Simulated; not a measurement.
# ScAlN2: single-point calculation

The run: single-point calculation of ScAlN2 (8 atoms in the cell). Method and program: DFT PBE, scalar-relativistic, plane waves, PAW, no spin polarisation.

The structure was made by a generator, so it may or may not be a known phase. Figures and captions count atoms from 1; the log counts them from 0 in places.

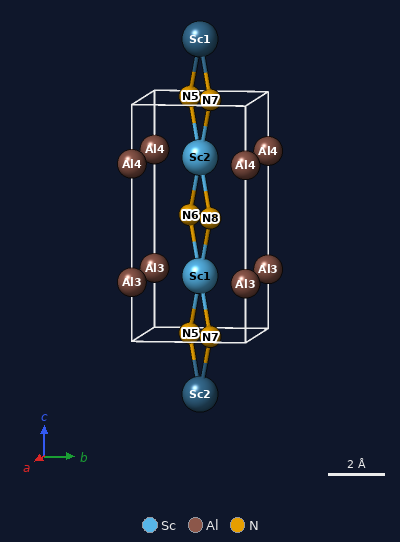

*The structure as given in the input (ball-and-stick view of the cell of the calculation, seen slightly off an axis; neighbours outside the cell are drawn fainter; atoms are numbered from 1 in the order of the input). An atom can appear more than once, as a periodic image.*

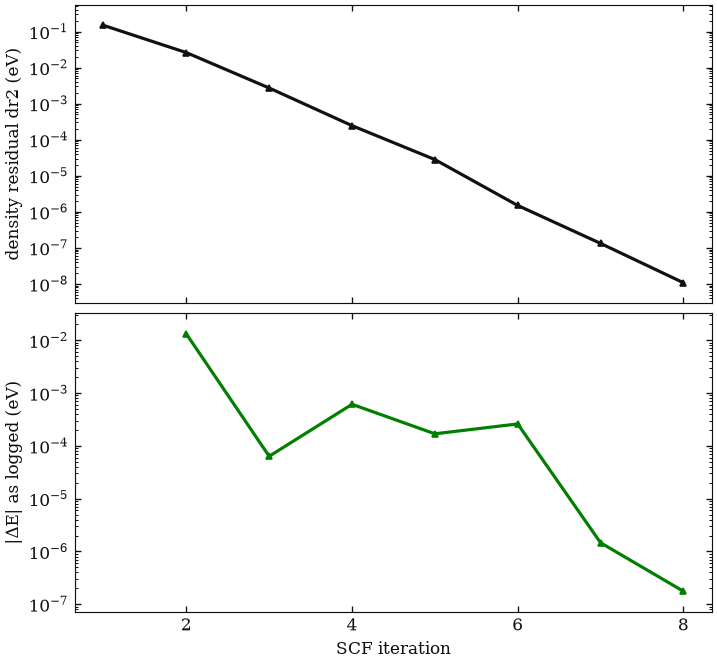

*Convergence of the self-consistent field: density residual dr2 and size of the energy change against the SCF iteration.*

The residual falls at every step.

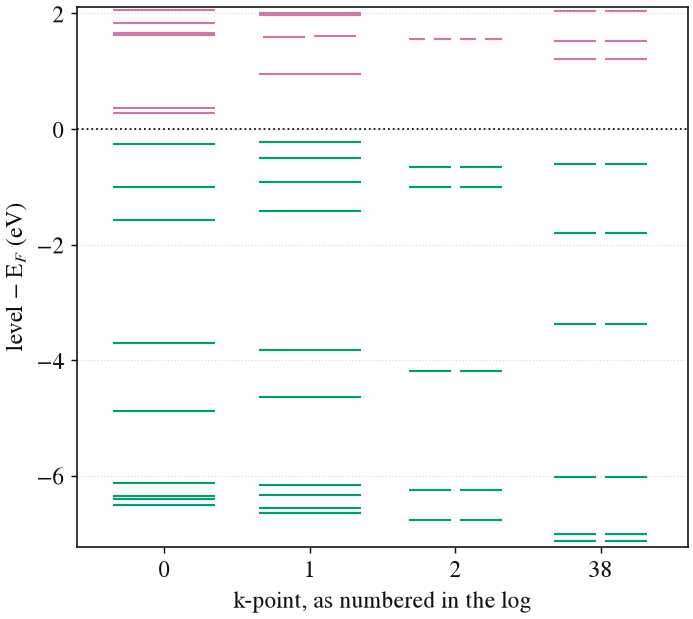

*Kohn–Sham levels near the Fermi level (dotted) at the few k-points that the log prints; levels within 0.02 eV of each other stand side by side.*

The system is metallic on the full mesh.

The input and output of the run follow.

Input
```yaml
crystal:
  lattice:
    - [2.7426918202, -3.0305337023, 0.0]
    - [2.7426918202, 3.0305337023, 0.0]
    - [0.0, 0.0, 8.5471469519]
  atoms:
    - { symbol: Sc, position: [0.5, 0.5, 0.25] }
    - { symbol: Sc, position: [0.5, 0.5, 0.75] }
    - { symbol: Al, position: [0.0, 0.0, 0.25] }
    - { symbol: Al, position: [0.0, 0.0, 0.75] }
    - { symbol: "N", position: [0.3874581209, 0.3874581209, 0.0] }
    - { symbol: "N", position: [0.3874581209, 0.3874581209, 0.5] }
    - { symbol: "N", position: [0.6125418791, 0.6125418791, 0.0] }
    - { symbol: "N", position: [0.6125418791, 0.6125418791, 0.5] }
basis:
  ecutwfc: 420
kpoints:
  mp_grid: { grid: [6, 6, 4] }
hamiltonian:
  xc: pbe
scf:
  occupations: { method: gaussian, width: 0.2 }
  lower_state_search: "off"
output:
  forces: true
  stress: true
  eigenvalues: true
```

Command:
```bash
dft run input.yaml --threads 1 --pin off --max-ram 2560MiB --backend cpu --events-out ev --progress --plain --runs-dir out
```

Output
```
Engine: dft, aarch64-unknown-linux-gnu
Pseudopotentials: kind: paw
Pseudopotential: Sc, paw, valence charge 11, recommended cutoff 420 eV (normal), Sc.paw
Pseudopotential: Al, paw, valence charge 3, recommended cutoff 420 eV (normal), Al.paw
Pseudopotential: N, paw, valence charge 5, recommended cutoff 420 eV (normal), N.paw
Functional definition: PBE
  parameter kappa = 0.804
  parameter beta = 0.06672455060314922
  exchange = pbe_x(kappa = kappa, mu = beta*pi^2/3)
  correlation = pbe_c(beta = beta)
Crystal: 8 atoms, lattice volume = 142.085 Å³
Basis set: ecut = 420 eV, 2783 PW (Γ), exchange–correlation on 60×60×120 points (8 copies of the dense FFT grid, shifted against one another)
Bands: 32, of which v1, the nominal top of the filled ones, is band 24 counted from 1 (23 counted from 0)
Symmetry: 16 space group operations
Space group: Cmmm (ITA 65), of the structure as read, at distance tolerance 5.2e-5 Å
k-points: 39 of 144
Non-local potential: Sc, projectors of the file, l = 0: 3, l = 1: 2, l = 2: 3, l = 3: 1
Non-local potential: Al, projectors of the file, l = 0: 2, l = 1: 2, l = 2: 1
Non-local potential: N, projectors of the file, l = 0: 2, l = 1: 2, l = 2: 1
PAW form: soft (Blöchl's): semilocal exchange-correlation on the pseudo side does not see the compensation charge
PAW one-centre angular grid: Sc, 590 points (default); XC on 64 Gauss nodes
PAW one-centre angular grid: Al, 110 points (default); XC on 64 Gauss nodes
PAW one-centre angular grid: N, 110 points (default); XC on 64 Gauss nodes
Initial density: superposition of atomic densities (neutral atoms: chi_scale 0, normalization atom), corrected by the library's trained network
Initial wavefunctions: pseudopotential atomic-orbital guess
Functional: x = pbe(κ = 0.804, μ = 0.2195149727645171), c = pbe(β = 0.06672455060314922)
SCF iter   1: F=—  HF=-6881.175298 eV  |F-HF|=—  |Δ(HF+E_count)|=         —  Δρ=9.58e-3  dr2=1.48e-1  ethr=1.77e-3  ⟨swp⟩=5.1  Hψ=5252  notcnv=0
preconditioner: auto → Kerker (q_TF=auto, 2.277 Å⁻¹)  [metal: Δε(μ)=0.005 eV  Ē_g=6.746 eV  σ=0.200 eV  W_gap=0.01  n_scr=32 (ndim 8)  ℏωp=16.5 eV  f_vac=0.000  D(μ)=3.69/eV (n_scr^D=26)]
SCF iter   2: F=—  HF=-6881.162112 eV  |F-HF|=—  |Δ(HF+E_count)|=   1.32e-2  Δρ=3.70e-3  dr2=2.60e-2  ethr=3.08e-4  ⟨swp⟩=1.0  Hψ=1561  notcnv=0
SCF iter   3: F=—  HF=-6881.162175 eV  |F-HF|=—  |Δ(HF+E_count)|=   6.34e-5  Δρ=1.06e-3  dr2=2.71e-3  ethr=5.43e-5  ⟨swp⟩=2.0  Hψ=1277  notcnv=0
SCF iter   4: F=—  HF=-6881.162787 eV  |F-HF|=—  |Δ(HF+E_count)|=   6.12e-4  Δρ=2.69e-4  dr2=2.45e-4  ethr=5.64e-6  ⟨swp⟩=2.1  Hψ=1516  notcnv=0
SCF iter   5: F=—  HF=-6881.162956 eV  |F-HF|=—  |Δ(HF+E_count)|=   1.69e-4  Δρ=1.03e-4  dr2=2.81e-5  ethr=5.11e-7  ⟨swp⟩=2.0  Hψ=1644  notcnv=0
SCF iter   6: F=—  HF=-6881.163216 eV  |F-HF|=—  |Δ(HF+E_count)|=   2.60e-4  Δρ=3.02e-5  dr2=1.50e-6  ethr=5.85e-8  ⟨swp⟩=2.0  Hψ=1742  notcnv=0
SCF iter   7: F=—  HF=-6881.163218 eV  |F-HF|=—  |Δ(HF+E_count)|=   1.46e-6  Δρ=8.38e-6  dr2=1.33e-7  ethr=3.12e-9  ⟨swp⟩=2.1  Hψ=1713  notcnv=0
SCF iter   8: F=-6881.163218 eV  HF=-6881.163218 eV  |F-HF|=8.65e-9  |Δ(HF+E_count)|=   1.76e-7  Δρ=2.30e-6  dr2=1.08e-8  ethr=2.08e-10  ⟨swp⟩=9.5  Hψ=4872  notcnv=0
SCF 1 converged in 8 iterations: F = -6881.163218 eV  dr2 = 1.08e-8
  greatest PAW one-centre occupation: 0.998 electrons in one spin orbital (limit 2), on the Sc atom at site 1 (counted from 0), in its partial waves of l = 0
SCF converged after 8 iterations
Free energy (F): -6881.163218 eV
Harris-Foulkes:  -6881.163218 eV  (|F-HF|=8.65e-9)
Internal energy: -6881.090703 eV  (E = F + TS)
E sigma→0 (E₀):  -6881.126960 eV
Entropy (-TS):   -0.072515 eV (-9.064 meV/atom)
Fermi energy:    6.150433 eV
--- Per-component energies (eV) ---
  E_band       = -472.265243
  E_kinetic    = 1076.928941
  E_local      = -3616.835787  (includes V_loc(G=0)·N_el)
  E_nonlocal   = 374.455574
  E_hartree    = 1309.864036
  E_xc         = -521.316543
  E_vxc        = -611.701132  (∫ρ·V_xc dr)
  E_paw        = -3353.533865  (= ΣΔE_a)
  E_vpaw       = -314.838011  (= ΣTr[D̂ρ^β])
  E_aug_tail   = 0.000385  (compensation charges beyond the density's cutoff)
  E_ewald      = -2150.653442
  E_smearing   = -0.072515  (= −TS)
  E_closure    = 0.000000  (closes the sum)
  Σ components = -6881.163218   (vs F -6881.163218, Δ=0.00e0)
--- Forces (eV/Å), atoms counted from 1 ---
  atom   1  Sc     0.00000000     0.00000000     0.00000000
  atom   2  Sc     0.00000000     0.00000000     0.00000000
  atom   3  Al     0.00000000     0.00000000     0.00000000
  atom   4  Al     0.00000000     0.00000000     0.00000000
  atom   5  N      0.03735365     0.00000000     0.00000000
  atom   6  N      0.03735365     0.00000000     0.00000000
  atom   7  N     -0.03735365     0.00000000    -0.00000000
  atom   8  N     -0.03735365     0.00000000    -0.00000000
  max |Σ_I F_I| component: 2.78e-17 eV/Å
--- Stress (GPa, compression-positive) ---
       -0.311976       0.000000      -0.000000
        0.000000       0.102779       0.000000
       -0.000000       0.000000       0.315077
  P = ⅓ Tr σ = 0.0353 GPa (0.353 kbar)
--- Band table (eV; the first three rows and the last of 39) ---
  k-point 0: bands = ["-43.1814", "-43.1793", "-22.2236", "-22.0012", "-21.9159", "-21.9129", "-21.7413", "-21.7379", "-15.9982", "-15.4012", "-3.9738", "-3.7631", "-2.0483", "-1.3359", "-0.3512", "-0.2616", "-0.2084", "0.0182", "1.2732", "2.4459", "4.5735", "5.1400", "5.8850", "6.4265", "6.5219", "7.7780", "7.8162", "7.9789", "8.2018", "8.3315", "8.6984", "8.9526"]
  k-point 1: bands = ["-43.1811", "-43.1796", "-22.1927", "-22.0356", "-21.9155", "-21.9134", "-21.7408", "-21.7384", "-15.9115", "-15.4897", "-3.9443", "-3.7954", "-1.8778", "-1.3303", "-0.5035", "-0.4168", "-0.1767", "-0.0164", "1.5101", "2.3176", "4.7332", "5.2303", "5.6461", "5.9201", "7.0997", "7.7400", "7.7540", "8.1251", "8.1588", "8.3214", "8.7126", "8.7501"]
  k-point 2: bands = ["-43.1804", "-43.1804", "-22.1159", "-22.1159", "-21.9144", "-21.9144", "-21.7396", "-21.7396", "-15.7016", "-15.7016", "-3.8713", "-3.8713", "-1.5060", "-1.5060", "-0.6158", "-0.6158", "-0.0980", "-0.0980", "1.9597", "1.9597", "5.1529", "5.1529", "5.4959", "5.4959", "7.7028", "7.7028", "7.7131", "7.7131", "8.3741", "8.3741", "8.6081", "8.6081"]
  k-point 38: bands = ["-43.1783", "-43.1783", "-22.1103", "-22.1103", "-21.9369", "-21.9369", "-21.7584", "-21.7584", "-15.6551", "-15.6551", "-4.2693", "-4.2693", "-0.9780", "-0.9780", "-0.8532", "-0.8532", "0.1306", "0.1306", "2.7731", "2.7731", "4.3588", "4.3588", "5.5502", "5.5502", "7.3559", "7.3559", "7.6786", "7.6786", "8.1979", "8.1979", "8.3182", "8.3182"]
```

Key numbers

```tsv
quantity	value
outcome	converged
space group (tolerance 0.01 Å)	Cmmm (65)
electrons treated	48
free energy	−6881.1632 eV
Fermi energy	6.150 eV
gap on the k-point mesh	none (metallic)
pressure	0.04 GPa
largest force (length of the vector)	0.037 eV/Å
hardware	1 thread of Arm Neoverse V2, 24 GiB of memory available, shared host
wall time	8.7 s
peak memory	0.44 GiB
```
